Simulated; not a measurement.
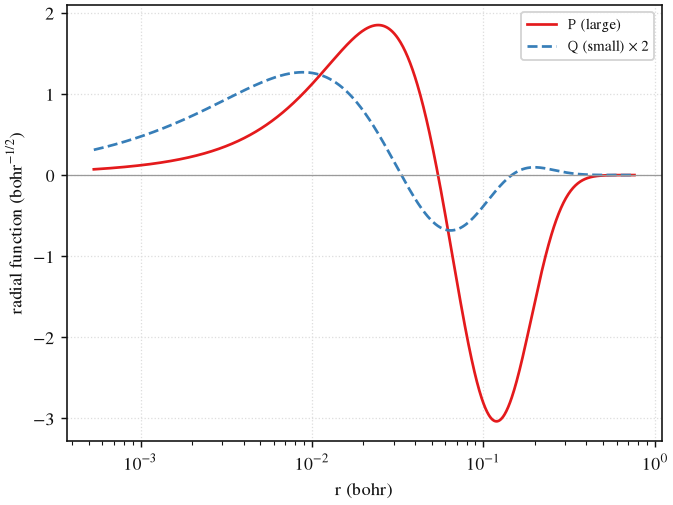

System: Pu⁷¹⁺ (Z = 94, 23 electrons), configuration [Ar] 3d4 4f1 (3d3/2: 4, 4f5/2: 1). Method: Dirac Kohn-Sham, LDA (Slater exchange, Perdew-Wang correlation), spin-unpolarised, spherical densities, point nucleus; computed with the in-house radial solver.

The plot shows the large and small radial components of one occupied spinor.

> Which spinor (n, l, j) is it?

It is 3p1/2. The spinor has κ = 1: the large component has l = 1 and 1 radial node (r = 0.0544 bohr), the small one has l = 0. The small component carries 1.2 % of the norm; ⟨r⟩ = 0.128 bohr and the eigenvalue is −10.45 keV. The nodes of P give n − l − 1 and its extent picks the shell; Q has as many nodes as P for κ < 0 and one more for κ > 0.

Time and hardware: the run behind this took 0.06 s (wall time) on one thread (processor not recorded).
